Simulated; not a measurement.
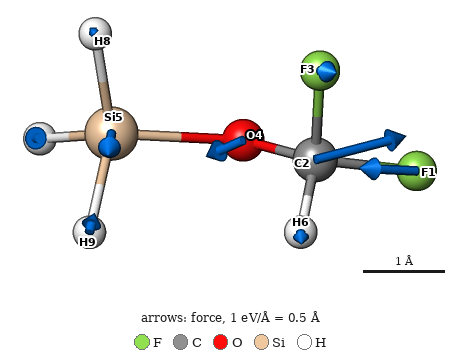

Starting geometry of CH₄F₂OSi (coarse preliminary run) with the computed forces as blue arrows. Style: ball-and-stick. Shown at a tilt.

The start comes from a force field.

Level of theory: RKS PBE-D4/def2-SVP. Set-up: force threshold 0.03 eV/Å; at most 200 steps.

> What follows when this structure is relaxed?

It isn't relaxed: the largest force vector, on the C atom, is 2.61 eV/Å. The final displacements have little in common with the starting forces (cosine between the two patterns 0.17). After 20 accepted moves (24 points after the start) the energy has fallen by 28.1 kJ/mol. Largest force component: 1.9 eV/Å at the start, 0.013 eV/Å at the end. The line search rejected the trial steps at points 7, 15, 21, 23 of the run, counted from 0. The largest move after the best rigid fit is that of an F atom, 1.26 Å. By element the largest moves are F 1.26 Å, H 1.18 Å, O 0.79 Å, C 0.16 Å, Si 0.06 Å. Some distances before and after: C–F 1.423 → 1.365 Å, H–Si 1.547 → 1.499 Å, H–Si 1.454 → 1.495 Å, C–O 1.335 → 1.354 Å. Bond angles that change, for instance: O–Si–H 111.4° → 103.9°, C–O–Si 116.9° → 123.7°, O–C–H 116.1° → 110.6°. Among other motions, groups turn about C–O by about 110°, O–Si by about 35°.

The run behind this (9 atoms in its input) took 59 s of wall time on 4 threads of Intel Xeon at 2.5 GHz. Launch command: `dft run in.yaml --threads 4 --pin off --events-out ev --progress --plain --max-ram 10444MiB`. The host was shared, so the time is rough. The program was a development build.
